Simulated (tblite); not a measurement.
## Run report: C5H15N2 (charge +1), geometry relaxation

C5H15N2, charge +1, computed with GFN2-xTB geometry optimisation, gas phase (tblite 0.8.0).

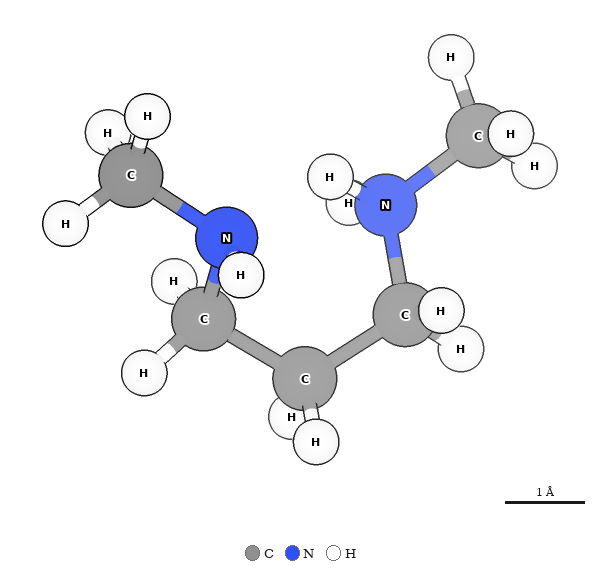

Fig. 1: The structure as given in the input (ball-and-stick view, seen at a tilt). Bond lengths as drawn: C–C 1.52 to 1.54 Å, C–H 1.08 to 1.11 Å, C–N 1.48 Å and H–N 1.02 to 1.04 Å.

**Results in brief**

- outcome: converged
- total energy: −647.1781 eV
- hardware: 1 CPU thread, shared host
- wall time: 0.56 s
- peak memory: 0.18 GiB

**The input**
```
{"job": {"xc": "GFN2-xTB", "basis": "xTB", "kind": "relax"}, "charge": 1, "multiplicity": 1}
C      2.066800     0.958600     1.441100
N      1.330400     0.462800     0.254800
C      1.245200    -1.010500     0.332200
C      0.366000    -1.543400    -0.820200
C     -0.854700    -0.713400    -1.194900
N     -1.411700     0.025800    -0.036300
C     -2.533100     0.940000    -0.342700
H      1.517300     0.740500     2.367100
H      3.070500     0.533900     1.505900
H      2.146900     2.048200     1.373500
H      1.915300     0.700300    -0.548700
H      0.771200    -1.303000     1.282400
H      2.223200    -1.470200     0.299500
H      0.032500    -2.556500    -0.531100
H      0.981900    -1.675300    -1.706500
H     -0.575600     0.042100    -1.935400
H     -1.649300    -1.336300    -1.610400
H     -0.609700     0.578300     0.340100
H     -1.666800    -0.619800     0.723300
H     -2.809700     1.436000     0.598000
H     -2.201600     1.675200    -1.073300
H     -3.365400     0.341300    -0.719100
```

The first line tells a small driver script what to run in tblite; the rest is the geometry in Å.

Launch command:
```bash
OMP_NUM_THREADS=1 python <driver script> task.json out
```

**What the program printed**
```
step      E/eV     max force
  0    -646.90302    1.140
  1    -646.95745    0.566
  2    -646.98219    0.505
  3    -647.01167    0.404
  4    -647.02364    0.319
  5    -647.03472    0.259
  6    -647.04426    0.246
  7    -647.05528    0.255
  8    -647.06576    0.263
  9    -647.07598    0.219
 10    -647.08565    0.199
 11    -647.09572    0.316
 12    -647.10670    0.378
 13    -647.11696    0.277
 14    -647.12441    0.178
 15    -647.12950    0.118
 16    -647.13287    0.139
 17    -647.13552    0.116
 18    -647.13748    0.102
 19    -647.13890    0.090
 20    -647.14009    0.080
 21    -647.14124    0.072
 22    -647.14245    0.087
 23    -647.14377    0.087
 24    -647.14533    0.111
 25    -647.14732    0.140
 26    -647.14985    0.143
 27    -647.15281    0.121
 28    -647.15583    0.110
 29    -647.15847    0.114
 30    -647.16062    0.099
 31    -647.16256    0.099
 32    -647.16439    0.103
 33    -647.16593    0.077
 34    -647.16705    0.095
 35    -647.16791    0.067
 36    -647.16876    0.070
 37    -647.16970    0.081
 38    -647.17055    0.081
 39    -647.17130    0.064
 40    -647.17200    0.065
 41    -647.17275    0.062
 42    -647.17351    0.075
 43    -647.17410    0.059
 44    -647.17447    0.036
 45    -647.17469    0.037
 46    -647.17487    0.033
 47    -647.17504    0.027
 48    -647.17518    0.026
 49    -647.17530    0.026
 50    -647.17544    0.024
 51    -647.17561    0.030
 52    -647.17580    0.034
 53    -647.17604    0.044
 54    -647.17633    0.051
 55    -647.17669    0.041
 56    -647.17702    0.030
 57    -647.17727    0.032
 58    -647.17742    0.030
 59    -647.17753    0.025
 60    -647.17764    0.020
 61    -647.17774    0.022
 62    -647.17782    0.021
 63    -647.17787    0.014
 64    -647.17789    0.009
 65    -647.17791    0.009
 66    -647.17793    0.011
 67    -647.17795    0.010
 68    -647.17796    0.008
 69    -647.17798    0.011
 70    -647.17800    0.015
 71    -647.17802    0.012
 72    -647.17803    0.006
 73    -647.17804    0.005
 74    -647.17804    0.007
 75    -647.17805    0.008
 76    -647.17805    0.006
 77    -647.17806    0.006
 78    -647.17806    0.004
 79    -647.17807    0.005
 80    -647.17807    0.004
 81    -647.17807    0.004
 82    -647.17808    0.003
 83    -647.17808    0.003
 84    -647.17808    0.003
```

**Trajectory as extended XYZ (Å, eV, eV/Å), 5 of the 12 frames kept, from step=0 to step=84**
```
22
Properties=species:S:1:pos:R:3:forces:R:3 step=0 energy=-646.90302
C     2.0668    0.9586    1.4411   -0.3670   0.4220  -0.1530
N     1.3304    0.4628    0.2548    0.2310  -0.3110   0.9060
C     1.2452   -1.0105    0.3322   -0.9780   0.4840  -0.3310
C     0.3660   -1.5434   -0.8202    0.1230  -1.0140   0.2480
C    -0.8547   -0.7134   -1.1949   -0.1260   0.4600  -0.0330
N    -1.4117    0.0258   -0.0363    0.2050   0.1210   0.3930
C    -2.5331    0.9400   -0.3427    0.1810  -0.4010   0.4840
H     1.5173    0.7405    2.3671    0.0950  -0.1420  -0.3520
H     3.0705    0.5339    1.5059   -0.0360  -0.0070   0.0810
H     2.1469    2.0482    1.3735    0.0450  -0.1830  -0.0850
H     1.9153    0.7003   -0.5487   -0.2740   0.0040   0.0200
H     0.7712   -1.3030    1.2824    0.2080   0.2900  -0.0660
H     2.2232   -1.4702    0.2995    0.3090  -0.2810  -0.0450
H     0.0325   -2.5565   -0.5311    0.1710   0.3090  -0.0770
H     0.9819   -1.6753   -1.7065   -0.0240   0.0800  -0.1260
H    -0.5756    0.0421   -1.9354   -0.0520  -0.0580   0.0220
H    -1.6493   -1.3363   -1.6104    0.1240  -0.0490  -0.0790
H    -0.6097    0.5783    0.3401    0.6030   0.0590  -0.1000
H    -1.6668   -0.6198    0.7233   -0.1170  -0.0480  -0.2440
H    -2.8097    1.4360    0.5980   -0.1260  -0.0190  -0.4470
H    -2.2016    1.6752   -1.0733   -0.1830  -0.0440   0.0160
H    -3.3654    0.3413   -0.7191   -0.0130   0.3280  -0.0340
22
Properties=species:S:1:pos:R:3:forces:R:3 step=22 energy=-647.14245
C     1.9737    0.9815    1.4361   -0.0080   0.0180   0.0020
N     1.1922    0.4286    0.3302   -0.0120   0.0480   0.0170
C     1.1849   -1.0409    0.3331    0.0090   0.0430   0.0070
C     0.3551   -1.5965   -0.8336    0.0560  -0.0630   0.0220
C    -0.8380   -0.7032   -1.1949    0.0180  -0.0520  -0.0290
N    -1.2984    0.0556   -0.0144   -0.0160  -0.0450  -0.0110
C    -2.4315    0.9386   -0.3040    0.0050   0.0250   0.0150
H     1.4795    0.7565    2.3802   -0.0140   0.0020  -0.0170
H     2.9811    0.5602    1.4649    0.0180   0.0160   0.0250
H     2.0549    2.0600    1.3238   -0.0630  -0.0040   0.0100
H     1.5992    0.7578   -0.5432    0.0110   0.0040  -0.0220
H     0.7557   -1.3552    1.2894    0.0260  -0.0140   0.0060
H     2.2009   -1.4421    0.2893    0.0420  -0.0650  -0.0170
H     0.0193   -2.5972   -0.5635   -0.0290  -0.0020   0.0250
H     0.9827   -1.7100   -1.7162    0.0020   0.0360  -0.0370
H    -0.5478    0.0299   -1.9504   -0.0160  -0.0070  -0.0080
H    -1.6512   -1.3033   -1.6055   -0.0350  -0.0140  -0.0140
H    -0.2982    0.5412    0.2934    0.0040  -0.0310  -0.0130
H    -1.5623   -0.5954    0.7271   -0.0330  -0.0230   0.0090
H    -2.7458    1.4511    0.6008    0.0130   0.0560   0.0150
H    -2.1417    1.6717   -1.0519    0.0130   0.0600   0.0010
H    -3.2746    0.3657   -0.6915    0.0070   0.0120   0.0140
22
Properties=species:S:1:pos:R:3:forces:R:3 step=45 energy=-647.17469
C     1.8529    1.0176    1.4426    0.0030  -0.0010   0.0080
N     1.1755    0.4080    0.3007   -0.0100  -0.0080  -0.0040
C     1.2309   -1.0608    0.2879   -0.0110  -0.0210  -0.0100
C     0.3616   -1.6388   -0.8442   -0.0100  -0.0100  -0.0080
C    -0.8627   -0.7721   -1.1856    0.0010  -0.0010  -0.0030
N    -1.2995   -0.0015   -0.0036    0.0020   0.0070  -0.0130
C    -2.3228    1.0124   -0.2728   -0.0020   0.0020  -0.0050
H     1.3655    0.7026    2.3633   -0.0150  -0.0170   0.0110
H     2.9058    0.7366    1.4966    0.0270  -0.0050  -0.0020
H     1.7841    2.0994    1.3613   -0.0050   0.0190   0.0040
H     1.5812    0.7710   -0.5597    0.0040   0.0160   0.0000
H     0.8560   -1.3995    1.2578    0.0180  -0.0150   0.0120
H     2.2560   -1.4306    0.1900    0.0060   0.0010  -0.0030
H     0.0449   -2.6390   -0.5503    0.0130  -0.0010   0.0150
H     0.9577   -1.7506   -1.7493   -0.0110   0.0030  -0.0070
H    -0.6014   -0.0463   -1.9587   -0.0170   0.0000  -0.0010
H    -1.6770   -1.3899   -1.5702    0.0130  -0.0060   0.0000
H    -0.2506    0.4442    0.2942    0.0000   0.0110   0.0080
H    -1.6306   -0.6414    0.7203    0.0070   0.0360   0.0060
H    -2.5479    1.5533    0.6436   -0.0200  -0.0020  -0.0050
H    -1.9509    1.7186   -1.0123    0.0070  -0.0040  -0.0050
H    -3.2393    0.5614   -0.6524   -0.0010  -0.0030   0.0030
22
Properties=species:S:1:pos:R:3:forces:R:3 step=61 energy=-647.17774
C     1.8450    1.0063    1.4569    0.0070   0.0060   0.0080
N     1.1811    0.4074    0.3005    0.0070   0.0000   0.0080
C     1.2493   -1.0614    0.2710    0.0020  -0.0020   0.0030
C     0.3575   -1.6422   -0.8418   -0.0010   0.0100   0.0020
C    -0.8742   -0.7801   -1.1691    0.0030   0.0000   0.0010
N    -1.2960    0.0166    0.0015   -0.0150  -0.0080  -0.0120
C    -2.3225    1.0215   -0.2910    0.0040  -0.0010  -0.0060
H     1.3637    0.6580    2.3697    0.0000  -0.0060  -0.0070
H     2.9050    0.7493    1.5060   -0.0060  -0.0020  -0.0070
H     1.7498    2.0883    1.4012    0.0030   0.0020   0.0020
H     1.5876    0.7875   -0.5527   -0.0010   0.0010   0.0110
H     0.9052   -1.4138    1.2476    0.0020   0.0030  -0.0020
H     2.2761   -1.4190    0.1435   -0.0110   0.0090   0.0000
H     0.0498   -2.6416   -0.5351    0.0010   0.0060  -0.0030
H     0.9351   -1.7563   -1.7588   -0.0070  -0.0090   0.0030
H    -0.6286   -0.0664   -1.9587   -0.0110  -0.0130  -0.0070
H    -1.6921   -1.4080   -1.5297    0.0050   0.0120   0.0050
H    -0.2351    0.4582    0.2894    0.0050   0.0000  -0.0010
H    -1.6251   -0.5999    0.7456    0.0030  -0.0080  -0.0060
H    -2.5680    1.5690    0.6165   -0.0040  -0.0070  -0.0120
H    -1.9446    1.7228   -1.0322    0.0010  -0.0030   0.0030
H    -3.2293    0.5584   -0.6814    0.0130   0.0080   0.0160
22
Properties=species:S:1:pos:R:3:forces:R:3 step=84 energy=-647.17808
C     1.8443    1.0046    1.4619    0.0010   0.0000   0.0000
N     1.1792    0.4114    0.3031    0.0010   0.0000   0.0010
C     1.2512   -1.0572    0.2676    0.0000   0.0000   0.0010
C     0.3563   -1.6422   -0.8409   -0.0010   0.0010   0.0000
C    -0.8774   -0.7843   -1.1697    0.0000   0.0020   0.0010
N    -1.2963    0.0163   -0.0014    0.0010   0.0010   0.0020
C    -2.3195    1.0238   -0.2944    0.0000   0.0000  -0.0010
H     1.3681    0.6455    2.3730    0.0010   0.0010  -0.0010
H     2.9053    0.7510    1.5036    0.0000   0.0000  -0.0010
H     1.7449    2.0867    1.4160   -0.0010  -0.0010   0.0000
H     1.5841    0.7974   -0.5479   -0.0010  -0.0010  -0.0010
H     0.9134   -1.4125    1.2453    0.0010  -0.0020   0.0000
H     2.2785   -1.4099    0.1345   -0.0010   0.0010   0.0000
H     0.0498   -2.6398   -0.5280   -0.0010  -0.0010   0.0010
H     0.9308   -1.7630   -1.7588    0.0010   0.0010   0.0000
H    -0.6376   -0.0763   -1.9660   -0.0010   0.0020   0.0000
H    -1.6959   -1.4150   -1.5229    0.0020   0.0000  -0.0010
H    -0.2324    0.4583    0.2879   -0.0010   0.0000   0.0000
H    -1.6259   -0.5993    0.7431   -0.0020  -0.0020   0.0000
H    -2.5632    1.5734    0.6119    0.0020   0.0000  -0.0020
H    -1.9397    1.7225   -1.0371   -0.0010  -0.0010  -0.0010
H    -3.2285    0.5635   -0.6815    0.0000   0.0000   0.0000
```

Hardware: one thread of Intel Xeon at 2.8 GHz. The machine was shared with other jobs.
